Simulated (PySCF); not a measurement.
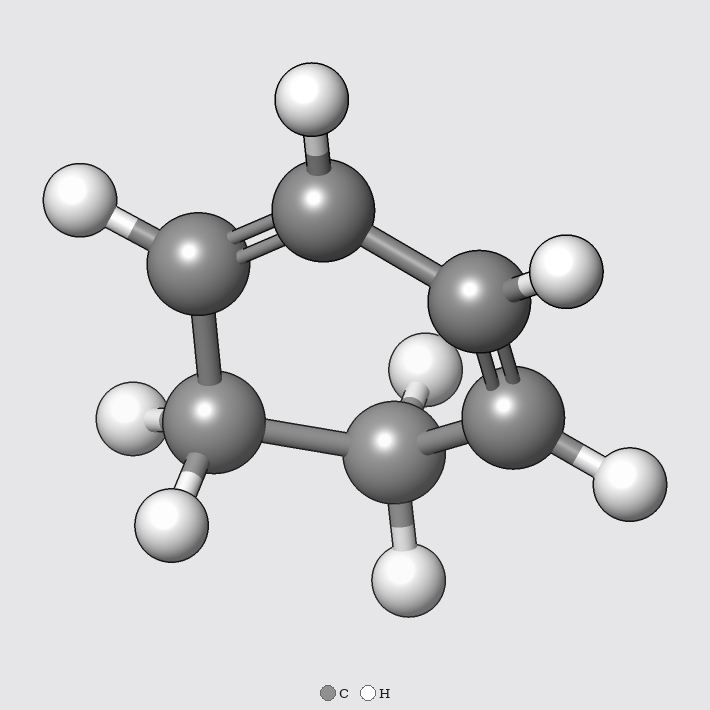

Computed geometry: GFN2-xTB optimisation. No frequency run is at hand to confirm it as a minimum. Properties computed with PBE0/pcSseg-1, gas phase (PySCF 2.14.0).

Predict the main results.

The species is C₆H₈ (`C1=CCCC=C1`).
- dipole moment: 0.48 D
- HOMO energy (Kohn–Sham orbital): −6.18 eV
- LUMO energy (Kohn–Sham orbital): −0.66 eV
- HOMO–LUMO gap: 5.51 eV

Time and hardware: the PBE0/pcSseg-1 NMR shielding run behind this (14 atoms in its input) took 13 s on one thread (processor not recorded).
